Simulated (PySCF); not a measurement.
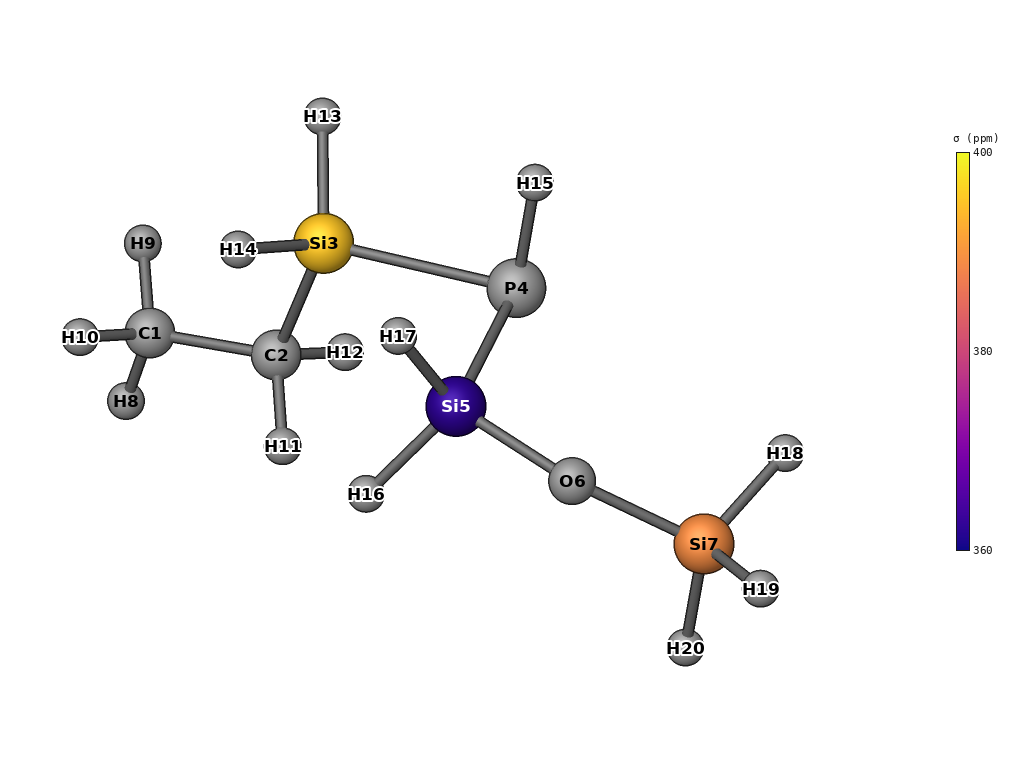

Atoms are coloured by their isotropic NMR shieldings (Si only, the others grey). Computed geometry: PBE0-D3(BJ)/def2-SVP optimisation. No frequency run is at hand to confirm it as a minimum. Properties computed with GIAO PBE0/pcSseg-1 NMR shielding, non-relativistic, IEF-PCM water (PySCF 2.14.0).

List the isotropic NMR shieldings of the Si atoms.

```tsv
atom	σ (ppm)
Si3	395.2
Si5	362.5
Si7	389.1
```

The PBE0/pcSseg-1 NMR shielding run behind this (20 atoms in its input) needed 80 s of wall time on one thread (processor not recorded).
